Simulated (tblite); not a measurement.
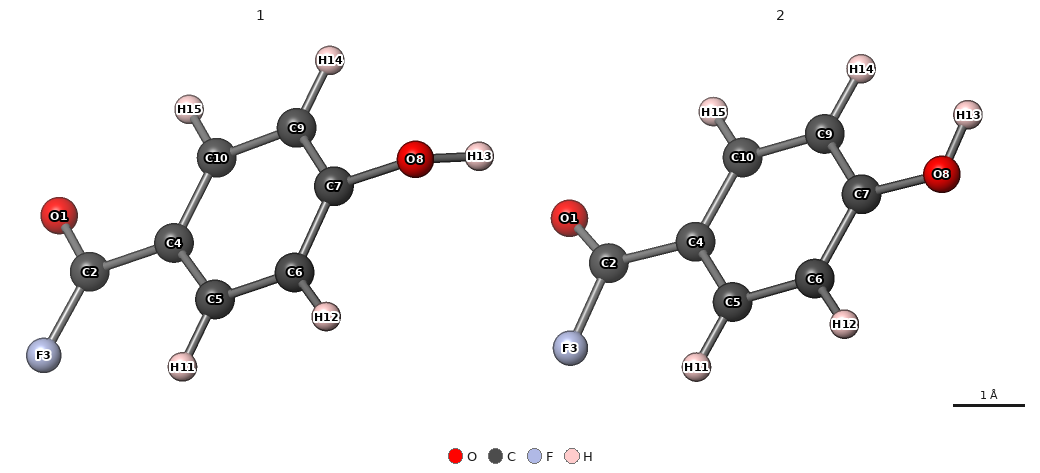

Two geometries of C7H5FO2, drawn at one scale. One is the start of a relaxation, the other its converged end. Style: ball-and-stick. Shown at a tilt.

These are results of GFN2-xTB geometry optimisation, gas phase (tblite 0.8.0), not measurements. 

Q: Which geometry has the lower energy?

A: Structure 2 is the relaxed one. The energy falls by 85.6 kJ/mol in 53 geometry steps. H13 moves most after the best rigid fit: 0.75 Å. By element the largest moves are H 0.75 Å, O 0.24 Å, F 0.22 Å, C 0.16 Å. Among the contacts that change: O1–C2 1.266 → 1.186 Å, O8–H13 1.036 → 0.966 Å, C7–O8 1.402 → 1.348 Å, C4–C10 1.381 → 1.397 Å. Among the angles between lasting bonds that change: O1–C2–C4 117.0° → 129.3°, F3–C2–C4 124.0° → 112.3°, C7–O8–H13 118.7° → 110.7°. Groups turn about C7–O8 by about 70°.
